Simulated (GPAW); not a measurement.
# Band structure of GeH

A single layer of GeH with a hexagonal cell, 3.9 Å from its lowest to its highest nuclei, with a = 4.076 Å in the plane. The bands below were calculated in GPAW with the PBE functional (a plane-wave cutoff of 600 eV). Dots are the computed points. Zero is the top of the valence band.

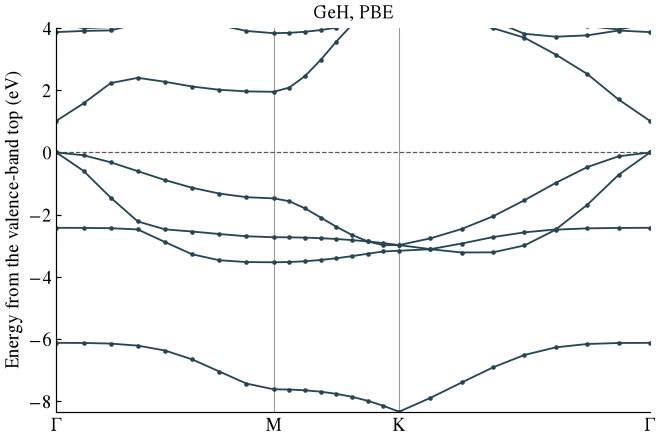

## Questions

1. Where on the path does the valence band peak?
2. Where does the lowest empty state lie?
3. Is the gap on this path direct, and how large is it?

## Answers

1. At Γ.
2. At Γ.
3. Direct, 1.02 eV.

Gaps from PBE tend to fall short of measured ones, often by a third or more. Spin–orbit coupling isn't included.

Measured cost of this study's runs, whether or not they are used above (GPAW, PBE, GeH, 4 atoms, cutoff 600 eV), all on 4 MPI ranks of Arm Neoverse V1, shared host:

| run | k-mesh | wall time |
| --- | --- | --- |
| SCF | 9×9×1 | 8.9 s |
| bands | – | 12 s |

Each time is that of one step. Some steps read the files of earlier runs, which need not all be listed here.
